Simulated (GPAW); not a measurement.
# HfSeS: electron bands

Two layers of HfSeS, with a = 3.618 Å in the plane. The bands below were computed with LDA in GPAW (a plane-wave cutoff of 450 eV). Dots are the computed points. Zero is the top of the valence band.

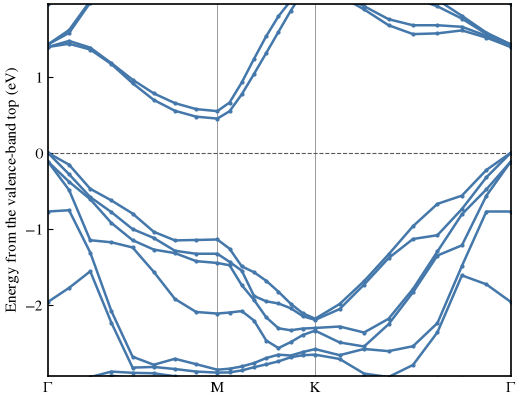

## Exercises

1. Where on the path does the valence band peak?
2. Where is the bottom of the conduction band?
3. Is the gap on this path direct, and how large is it?

## Answers

1. At Γ.
2. At M.
3. Indirect, 0.45 eV; the smallest vertical gap is 1.39 eV.

Spin–orbit coupling is left out.

Measured cost of this study's runs, whether or not they are used above (GPAW, LDA, HfSeS, 6 atoms, cutoff 450 eV), all on 8 MPI ranks of Arm Neoverse V1, shared host:

| run | k-mesh | wall time |
| --- | --- | --- |
| SCF | 12×12×1 | 27 s |
| bands | – | 38 s |

Each time is that of one step. Some steps read the files of earlier runs, which need not all be listed here.
